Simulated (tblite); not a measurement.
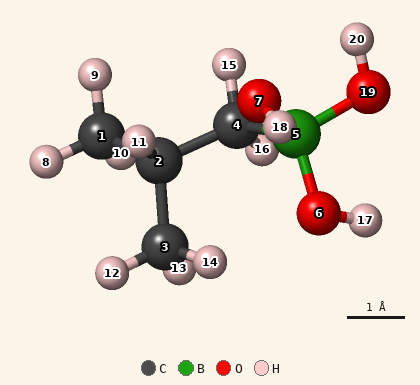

Figure 1. The structure as given in the input (ball-and-stick view, seen at a tilt; atoms are numbered from 1 in the order of the input). Bond lengths as drawn: B–C 1.68 Å, B–O 1.48 to 1.51 Å, C–C 1.53 Å, C–H 1.09 to 1.10 Å and H–O 0.95 to 0.96 Å.

## Frequency calculation of C₄H₁₂BO₃ (charge −1)

- system: C₄H₁₂BO₃, charge −1, SMILES CC(C)C[B-](O)(O)O
- method: GFN2-xTB harmonic vibrations, gas phase (tblite 0.8.0)

The input:
```
{"job": {"kind": "ir", "xc": "GFN2-xTB", "basis": "xTB"}, "charge": -1, "multiplicity": 1}
C     -1.086508     1.901896    -0.531266
C     -0.335565     0.733692     0.118718
C     -1.328669    -0.285348     0.668724
C      0.634098     0.062680    -0.850017
B      1.725586    -0.983011    -0.126985
O      1.095508    -2.187211     0.480545
O      2.467210    -0.234953     0.918884
H     -1.770632     2.373377     0.178261
H     -0.387642     2.658275    -0.886422
H     -1.668534     1.550371    -1.384049
H      0.258643     1.123233     0.951777
H     -1.924648     0.131427     1.483599
H     -2.005783    -0.617636    -0.119124
H     -0.768373    -1.143803     1.026653
H      1.212784     0.843595    -1.355647
H      0.065257    -0.459050    -1.627669
H      1.145107    -2.862282    -0.192718
H      2.722764    -0.883370     1.572880
O      2.675736    -1.501954    -1.183858
H      3.265133    -0.780409    -1.393898
```

The first line tells a small driver script what to run in tblite; the rest is the geometry in Å.

Launched with:
```bash
OMP_NUM_THREADS=1 python <driver script> task.json out
```

What the program printed:
```
mode    cm-1     km/mol
  1      43.2      0.92
  2      93.1      3.73
  3     132.4     56.40
  4     147.1     10.37
  5     168.2     52.67
  6     216.2      8.30
  7     220.4     61.74
  8     252.3      7.96
  9     272.7     24.91
 10     291.4     40.32
 11     307.4     15.67
 12     370.8      3.86
 13     390.0     28.95
 14     409.8      6.42
 15     436.0      2.51
 16     508.6     40.78
 17     666.2      9.45
 18     746.0     66.52
 19     777.2    244.49
 20     831.6    148.58
 21     875.8    253.50
 22     886.1     87.53
 23     941.3      0.95
 24     980.2      4.61
 25     986.3      4.35
 26    1023.2     51.01
 27    1046.1     60.44
 28    1079.4    175.57
 29    1117.9    326.50
 30    1130.0     50.47
 31    1186.0     23.04
 32    1233.4      2.93
 33    1257.1      6.99
 34    1321.1     26.20
 35    1340.0      7.44
 36    1390.5      2.18
 37    1401.5      0.60
 38    1498.0      7.92
 39    1503.8      2.62
 40    1514.6      1.34
 41    1515.0      2.04
 42    1519.3      1.04
 43    2910.4    138.40
 44    2933.4     83.93
 45    2935.2     53.37
 46    2954.7     16.76
 47    2963.2    256.14
 48    2984.1      0.97
 49    2992.4    191.44
 50    3006.3     71.81
 51    3059.0      2.46
 52    3669.3      7.84
 53    3685.4      3.93
 54    3693.4      7.92
ZPE 429.543  H(298)-E 462.273  G(298)-E 336.571 kJ/mol  S 421.61 J/(mol K)
```

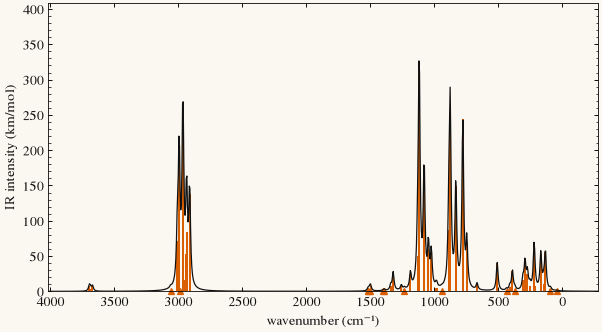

Figure 2. Harmonic infrared spectrum, unscaled: sticks (degenerate modes added up, dark ones marked on the axis) with a Lorentzian envelope of 16 cm⁻¹ full width, scaled to the tallest stick. 54 modes from 43 to 3693 cm⁻¹, none imaginary. The strongest line is at 1118 cm⁻¹ (326 km/mol).

Key numbers:

| quantity | value |
| --- | --- |
| outcome | converged |
| total energy | −772.9977 eV |
| zero-point energy | 102.6630 kcal/mol |
| hardware | 1 CPU thread, shared host |
| wall time | 1.2 s |
| peak memory | 0.41 GiB |

Hardware: one thread of AMD EPYC 7R43. The machine was shared with other jobs.
